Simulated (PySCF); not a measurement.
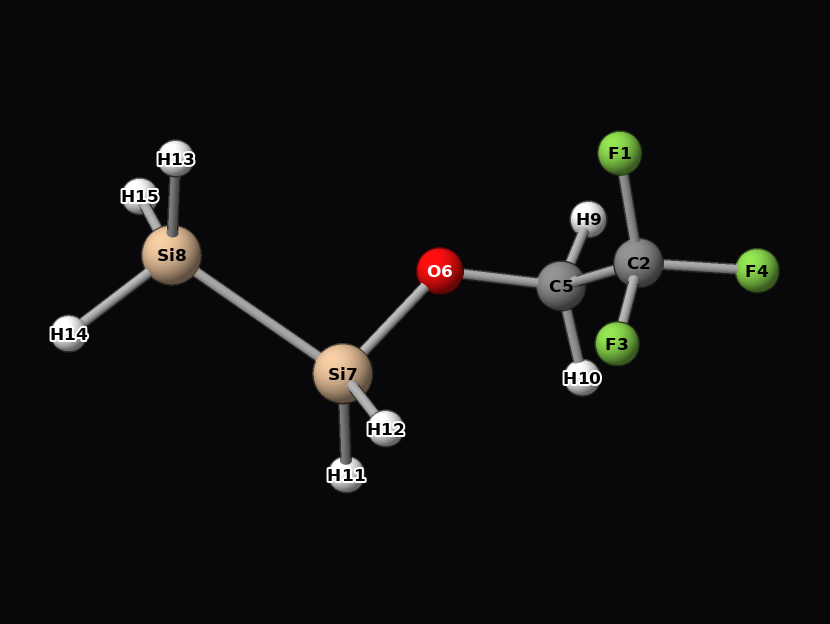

The questions are on isotropic NMR shieldings of the C atoms. Computed geometry: GFN2-xTB optimisation. No frequency run is at hand to confirm it as a minimum. Level of theory: GIAO PBE0/pcSseg-1 NMR shielding, non-relativistic, gas phase (PySCF 2.14.0).

List the isotropic NMR shieldings of the C atoms.

```tsv
atom	σ (ppm)
C2	52.7
C5	117.5
```

The geometry is semi-empirical. Around Si such bond lengths and angles can be off by a tenth of an ångström or more and by several degrees, and values that hang on the shape move with them.

Cost: the PBE0/pcSseg-1 NMR shielding run behind this (15 atoms in its input) took 73 s (wall time) on one thread of Intel Xeon at 2.5 GHz, with a peak memory of 0.82 GiB. The host was shared with other jobs, which can slow a run.
